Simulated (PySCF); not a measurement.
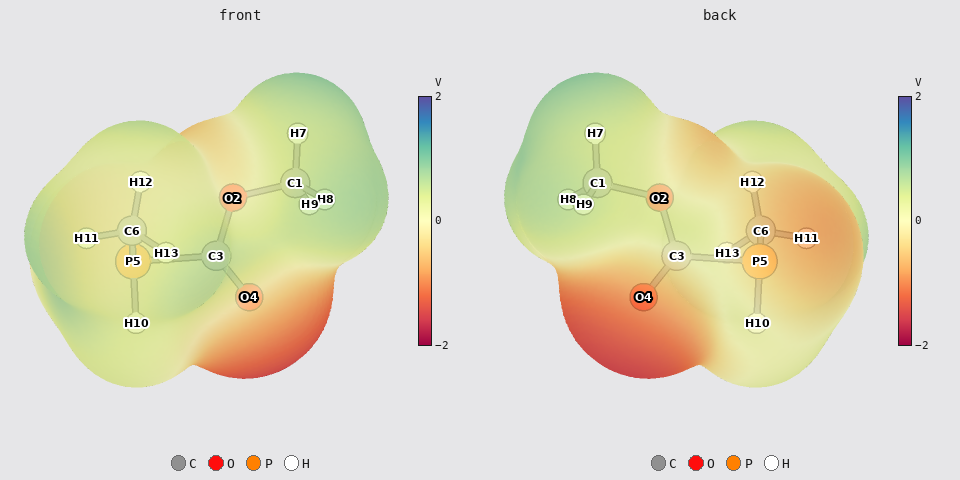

Figure 1: C3H7O2P. The electrostatic potential painted on the density surface at 0.001 e/bohr³, seen from the front and from behind; the colour scale runs from red (negative) to blue (positive).

Geometry: GFN2-xTB.

Level of theory: PBE0/pcSseg-1, SCF density, gas phase, non-relativistic (PySCF 2.14.0).

Input file:

```
{"job": {"kind": "nmr", "xc": "PBE0", "basis": "pcSseg-1"}, "charge": 0, "multiplicity": 1}
C      2.260627    -0.164562     0.421742
O      0.913227    -0.391977     0.020647
C      0.002705    -0.500771     0.984822
O      0.219471    -0.417885     2.162886
P     -1.621460    -0.916197     0.213897
C     -1.775646     0.571328    -0.879012
H      2.877193    -0.341703    -0.455702
H      2.378949     0.863334     0.769634
H      2.529704    -0.846798     1.229779
H     -2.351158    -0.412114     1.291049
H     -2.783042     0.586309    -1.289615
H     -1.065477     0.477634    -1.698153
H     -1.589483     1.493889    -0.332804
```

Run with:

```sh
OMP_NUM_THREADS=1 python probes_run.py task.json out
```

Question: Describe the electrostatic potential map.

Answer: The most negative region (about −1.5 V, or −35 kcal/mol for a unit charge) lies over O4, the most positive (about +0.9 V, or +21 kcal/mol for a unit charge) over C1 and H7. O4 is a likely acceptor of a hydrogen bond.

Question: What dipole moment does the calculation give?

Answer: Its dipole moment is 2.41 D.

Run time: the PBE0/pcSseg-1 NMR shielding run behind this (13 atoms in its input) needed 19 s (wall time) on one thread (processor not recorded).
